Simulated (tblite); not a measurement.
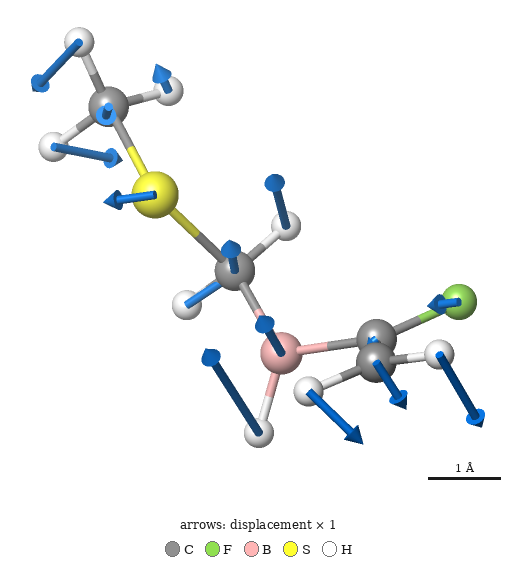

A relaxation of C₄H₈BFS. The starting structure is drawn; blue arrows show the displacements, at their true length. The two geometries are superimposed by the best rigid fit.

Style: ball-and-stick. Shown from a free direction.

All numbers below come from GFN2-xTB geometry optimisation, gas phase in tblite 0.8.0. 

Q: Atoms of which element are displaced furthest, and by how much?

A: Hydrogen: up to 2.25 Å, against 1.00 Å for boron.

Q: What did the optimiser do to the structure, and how much energy did it gain?

A: After 174 geometry steps the energy has fallen by 0.546 eV. The atom that moves furthest after the best rigid fit is an H atom (2.25 Å). By element the largest moves are H 2.25 Å, B 1.00 Å, C 0.89 Å, S 0.82 Å, F 0.58 Å. Among the contacts that change: C–H 1.103 → 1.073 Å, C–H 1.123 → 1.094 Å, B–C 1.565 → 1.550 Å, C–S 1.815 → 1.829 Å. Among the angles between lasting bonds that change: C–C–B 118.0° → 127.0°, S–C–H 113.1° → 106.9°, F–C–B 123.1° → 117.0°. Groups turn about B–C by about 105°, B–C by about 60°. The run took 1 s on 1 thread of Arm Neoverse V1, with other jobs on the host.
